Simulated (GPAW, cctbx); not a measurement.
# Structure factors of BeS by PBE, LDA, RPBE and r²SCAN

BeS (space group F4̄3m, No. 216); a = 4.889 Å. The same cell was run with PBE, LDA, RPBE and r²SCAN in GPAW, and the bars show how far three structure factors of the conventional cell lie from those by PBE. The cell and the atoms were relaxed with PBE first. Core electrons are frozen as in free atoms, for r²SCAN as in those by PBE.

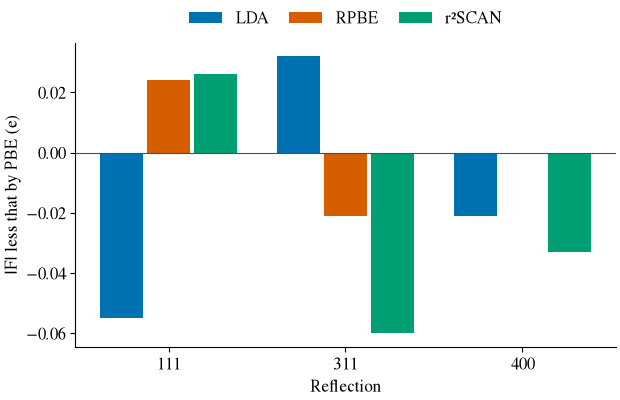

| functional | F(111) (e) | F(311) (e) | F(400) (e) |
| --- | --- | --- | --- |
| PBE | 48.738 | 34.242 | 36.826 |
| LDA | 48.683 | 34.274 | 36.805 |
| RPBE | 48.762 | 34.221 | 36.826 |
| r²SCAN | 48.764 | 34.182 | 36.793 |

The largest difference is −0.060 e, by r²SCAN on 311. For comparison, bonding itself changes |F| of 311 by −0.402 e with PBE, so the choice of functional is a small correction to it.

Unless a measurement is named, the values are calculated.

Run times and hardware (BeS), on shared hosts:

| program | run | level | atoms | k-mesh | cutoff | hardware | runs | wall time |
| --- | --- | --- | --- | --- | --- | --- | --- | --- |
| GPAW | SCF and density | PBE | 2 | 7×7×7 | 450 eV | 4 MPI ranks of Arm Neoverse V2 | 1 | 3.7 s |
| GPAW | SCF and density | LDA | 2 | 7×7×7 | 450 eV | 4 MPI ranks of Arm Neoverse V2 | 1 | 3.5 s |
| cctbx | structure factors | – | – | – | – | 1 thread of Arm Neoverse V2 | 3 | 0.26 to 0.31 s each |
| GPAW | SCF and density | RPBE | 2 | 7×7×7 | 450 eV | 4 MPI ranks of Arm Neoverse V2 | 1 | 3.6 s |
| GPAW | SCF and density | r2SCAN | 2 | 7×7×7 | 450 eV | 4 MPI ranks of Arm Neoverse V2 | 1 | 5 s |

Each time is that of one step. Some steps read the files of earlier runs, which need not all be listed here.
